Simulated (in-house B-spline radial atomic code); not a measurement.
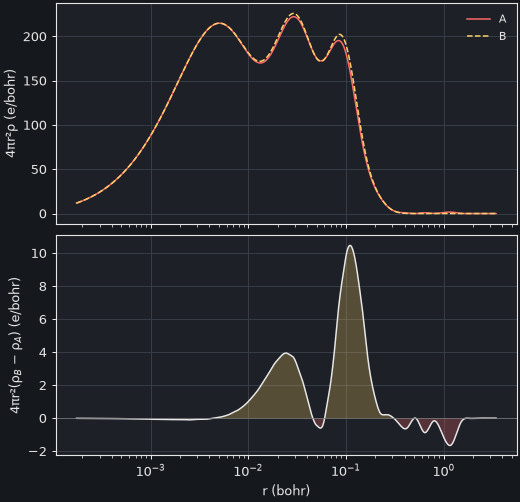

Mc⁸⁵⁺ (Z = 115, 30 electrons) was computed in two configurations: [Ar] 3d10 4s2; [Ne] 3s2 3p5 3d10 4s2 8g1 (3p1/2: 2, 3p3/2: 3, 8g9/2: 1). Method: Dirac-Hartree-Fock, average of configuration, Fermi nucleus, basis-set limit; computed with an in-house B-spline radial code.

The plot shows both radial densities and the radial density of run B less that of run A; on the logarithmic r axis, areas aren't charges.

**Which run is A and which is B? Where does the charge move?**

A is [Ne] 3s2 3p5 3d10 4s2 8g1 (3p1/2: 2, 3p3/2: 3, 8g9/2: 1); B is [Ar] 3d10 4s2. B holds 0.94 electrons more than A where the difference is positive (most at r = 0.11 bohr) and 0.94 electrons fewer where it is negative (most at r = 1.2 bohr), with no net change. The energy of B less that of A is −12.51 keV.

Timing: of two timed runs behind this, the shorter took 0.38 s of wall time and the longer 0.72 s, on one thread (processor not recorded).
